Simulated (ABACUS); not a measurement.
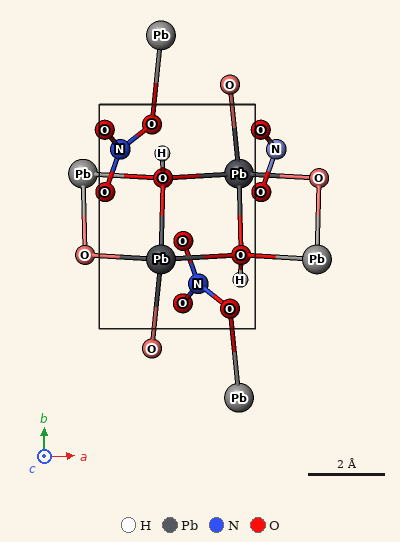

*The input geometry (ball-and-stick view of the cell of the calculation, along the c axis; neighbours outside the cell are drawn fainter). An atom can appear more than once, as a periodic image.*

**Relaxation of cell and atoms, with input and output: PbHNO$_{4}$**

PbHNO$_{4}$ (14 atoms in the cell), set up with Kohn-Sham DFT of a periodic cell, PBE, SSSP 1.3 efficiency PBE (ABACUS 3.10.1).

The structure was built on a prototype by a generator; it need not be a known phase.

**Input file**
```
INPUT_PARAMETERS
suffix              HPbNO4
calculation         cell-relax
basis_type          pw
pseudo_dir          ./
symmetry            1
dft_functional      pbe
ecutwfc             55
pseudo_rcut         10
nspin               1
nbands              53
ks_solver           dav
smearing_method     fd
smearing_sigma      0.00367493
scf_thr             1e-08
scf_nmax            100
mixing_type         broyden
mixing_beta         0.7
cal_force           1
cal_stress          1
ecutrho             440
relax_nmax          60
force_thr_ev        0.02
relax_method        cg
out_stru            1
stress_thr          0.2
kpar                8
```

**File STRU**
```
ATOMIC_SPECIES
H 1.0080 H.pbe-rrkjus_psl.1.0.0.UPF
Pb 207.2000 Pb.pbe-dn-kjpaw_psl.0.2.2.UPF
N 14.0070 N.pbe-n-radius_5.UPF
O 15.9990 O.pbe-n-kjpaw_psl.0.1.UPF

LATTICE_CONSTANT
1.8897261246

LATTICE_VECTORS
4.1204000000 -0.0008100000 -0.0112000000
0.0040400000 6.4272200000 0.0536000000
0.0279100000 3.2070700000 7.7499400000

ATOMIC_POSITIONS
Cartesian

H
0.0
2
3.7379565465 2.9684374773 3.7874982534 1 1 1
1.6794778310 6.6644407891 4.0008594428 1 1 1

Pb
0.0
2
1.6466900327 4.2515135806 5.4932686730 1 1 1
3.6982659506 5.3813147923 2.2951310324 1 1 1

N
0.0
2
2.6192977750 1.9491132761 1.6101753940 1 1 1
0.5769148813 7.6848435823 6.1851521350 1 1 1

O
0.0
8
3.7590202903 3.8552862986 4.2210082066 1 1 1
2.2234658511 3.1363472099 1.5259258338 1 1 1
2.2071282218 1.0645064929 0.8217040868 1 1 1
3.4589942620 1.6183228360 2.5274474128 1 1 1
1.6972694592 5.7775843295 3.5672438736 1 1 1
0.1804383576 6.4980217074 6.2724842640 1 1 1
0.1698241935 8.5703188044 6.9753928458 1 1 1
1.4117063474 8.0143088236 5.2630885460 1 1 1
```

**File KPT**
```
K_POINTS
0
Gamma
5 3 3 0 0 0
```

Launched with:
```bash
OMP_NUM_THREADS=1 mpirun -np 8 abacus > log
```

**Output**
```
ABACUS v3.10.1

               Atomic-orbital Based Ab-initio Computation at UStc

 ------------------------------------------------------------------------------------

 READING GENERAL INFORMATION
                           global_out_dir = OUT.HPbNO4/
                           global_in_card = INPUT
                               pseudo_dir = ./
                              orbital_dir =
                                    DSIZE = 8
                                    GSIZE = 1

 READING UNITCELL INFORMATION
                                    ntype = 4
                  lattice constant (Bohr) = 1.88973
              lattice constant (Angstrom) = 1

 READING ATOM TYPE 1
                               atom label = H
                      L=0, number of zeta = 1
                      L=1, number of zeta = 1
                      L=2, number of zeta = 1
             number of atom for this type = 2

 READING ATOM TYPE 2
                               atom label = Pb
                      L=0, number of zeta = 1
                      L=1, number of zeta = 1
                      L=2, number of zeta = 1
             number of atom for this type = 2

 READING ATOM TYPE 3
                               atom label = N
                      L=0, number of zeta = 1
                      L=1, number of zeta = 1
                      L=2, number of zeta = 1
             number of atom for this type = 2

 READING ATOM TYPE 4
                               atom label = O
                      L=0, number of zeta = 1
                      L=1, number of zeta = 1
                      L=2, number of zeta = 1
             number of atom for this type = 8

                        TOTAL ATOM NUMBER = 14
CARTESIAN COORDINATES ( UNIT =       1.889726124600 Bohr ).
    atom                   x                   y                   z     mag                  vx                  vy                  vz
tauc_H1            3.7379565465        2.9684374773        3.7874982534  0.0000        0.0000000000        0.0000000000        0.0000000000
tauc_H2            1.6794778310        6.6644407891        4.0008594428  0.0000        0.0000000000        0.0000000000        0.0000000000
tauc_Pb1            1.6466900327        4.2515135806        5.4932686730  0.0000        0.0000000000        0.0000000000        0.0000000000
tauc_Pb2            3.6982659506        5.3813147923        2.2951310324  0.0000        0.0000000000        0.0000000000        0.0000000000
tauc_N1            2.6192977750        1.9491132761        1.6101753940  0.0000        0.0000000000        0.0000000000        0.0000000000
tauc_N2            0.5769148813        7.6848435823        6.1851521350  0.0000        0.0000000000        0.0000000000        0.0000000000
tauc_O1            3.7590202903        3.8552862986        4.2210082066  0.0000        0.0000000000        0.0000000000        0.0000000000
tauc_O2            2.2234658511        3.1363472099        1.5259258338  0.0000        0.0000000000        0.0000000000        0.0000000000
tauc_O3            2.2071282218        1.0645064929        0.8217040868  0.0000        0.0000000000        0.0000000000        0.0000000000
tauc_O4            3.4589942620        1.6183228360        2.5274474128  0.0000        0.0000000000        0.0000000000        0.0000000000
tauc_O5            1.6972694592        5.7775843295        3.5672438736  0.0000        0.0000000000        0.0000000000        0.0000000000
tauc_O6            0.1804383576        6.4980217074        6.2724842640  0.0000        0.0000000000        0.0000000000        0.0000000000
tauc_O7            0.1698241935        8.5703188044        6.9753928458  0.0000        0.0000000000        0.0000000000        0.0000000000
tauc_O8            1.4117063474        8.0143088236        5.2630885460  0.0000        0.0000000000        0.0000000000        0.0000000000

                          Volume (Bohr^3) = 1380.26
                             Volume (A^3) = 204.533

 Lattice vectors: (Cartesian coordinate: in unit of a_0)
              +4.1204            -0.00081             -0.0112
             +0.00404            +6.42722             +0.0536
             +0.02791            +3.20707            +7.74994
 Reciprocal vectors: (Cartesian coordinate: in unit of 2 pi/a_0)
            +0.242693        -0.000145765        -0.000813693
         -0.000144924           +0.156127          -0.0646078
         +0.000351735         -0.00108001           +0.129479
 The esolver type has been set to : ksdft_pw

                PAO radial cut off (Bohr) = 10

 Read in pseudopotential file is H.pbe-rrkjus_psl.1.0.0.UPF
                     pseudopotential type = USPP
          exchange-correlation functional = PBE
                 nonlocal core correction = 0
                        valence electrons = 1
                                     lmax = 1
                           number of zeta = 1
                     number of projectors = 2
                           L of projector = 0
                           L of projector = 0
 !!!!!!!!!!!!!!!!!!!!!!!!!!!!!!!!!!!!!!!!!!!!!!!!!!!!!!!!!
                         NOTICE
 !!!!!!!!!!!!!!!!!!!!!!!!!!!!!!!!!!!!!!!!!!!!!!!!!!!!!!!!!

 PAW POTENTIAL IS NOT SUPPORTED
 CHECK IN FILE : OUT.HPbNO4/warning.log

 !!!!!!!!!!!!!!!!!!!!!!!!!!!!!!!!!!!!!!!!!!!!!!!!!!!!!!!!!
                         NOTICE
 !!!!!!!!!!!!!!!!!!!!!!!!!!!!!!!!!!!!!!!!!!!!!!!!!!!!!!!!!
 Check in file : OUT.HPbNO4/warning.log
```

**Standard output**
```
ABACUS v3.10.1

               Atomic-orbital Based Ab-initio Computation at UStc

 !!!!!!!!!!!!!!!!!!!!!!!!!!!!!!!!!!!!!!!!!!!!!!!!!!!!!!!!!
                         NOTICE
 !!!!!!!!!!!!!!!!!!!!!!!!!!!!!!!!!!!!!!!!!!!!!!!!!!!!!!!!!

 PAW POTENTIAL IS NOT SUPPORTED
 CHECK IN FILE : OUT.HPbNO4/warning.log

 !!!!!!!!!!!!!!!!!!!!!!!!!!!!!!!!!!!!!!!!!!!!!!!!!!!!!!!!!
                         NOTICE
 !!!!!!!!!!!!!!!!!!!!!!!!!!!!!!!!!!!!!!!!!!!!!!!!!!!!!!!!!
```

**What the run reported**

| quantity | value |
| --- | --- |
| outcome | refused by the program |
| space group (tolerance 0.01 Å) | P2₁ (4) |
| electrons treated | 88 |
| hardware | 8 threads of Intel Xeon (Granite Rapids), 128 GiB of memory available, shared host |

**What went wrong**

The program refused the input: “PAW POTENTIAL IS NOT SUPPORTED”

The PBE cell relaxation behind this (14 atoms in its input) lasted 0.2 s of wall time on 8 MPI ranks of Intel Xeon 6975P-C (Granite Rapids). The machine was shared with other jobs.
